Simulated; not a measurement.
# H interstitial in CdSe: how the atoms around it move

An H interstitial in CdSe, a crystal with space group P6₃mc: charge state +1, in a supercell of 73 atoms. The atoms were relaxed with r²SCAN.

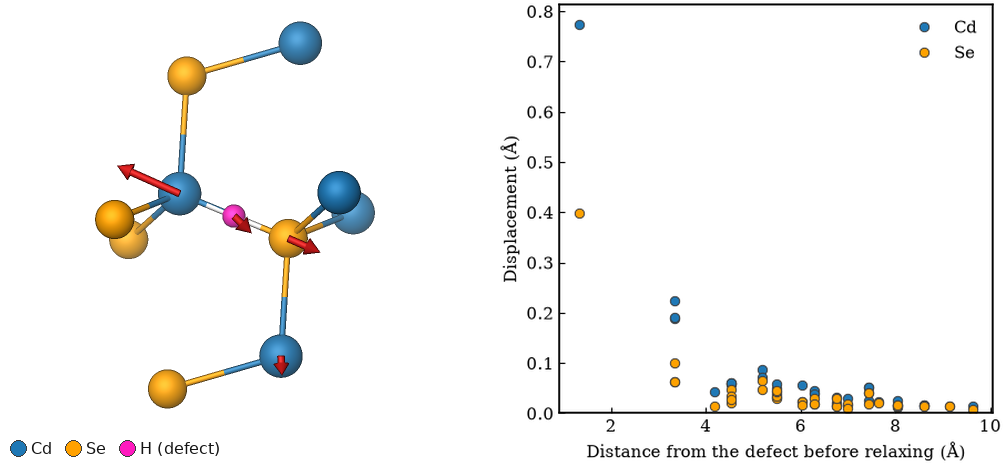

Left: the surroundings of the defect before relaxing, with arrows 2 times as long as the displacements. Right: how far each other atom moves.

The nearest neighbours of the H atom are one Cd and one Se. Their distance from it grows from 1.33 to 1.92 Å on average. They don't all do so alike: afterwards they lie between 1.47 and 2.36 Å away. H itself leaves the site's centre by 0.28 Å. The largest displacement of another atom is 0.77 Å; beyond 6.5 Å, half the shortest distance between a defect and its periodic image, no atom moves by more than 0.06 Å.

Run time: 18 s on 1 × NVIDIA GB200 (shared by up to 2 runs) with 32 threads of Arm Neoverse V2, shared host (relaxation of atoms, r2SCAN, Cd36HSe36, 73 atoms, charge +1, k-mesh 1×1×1, cutoff 500 eV).
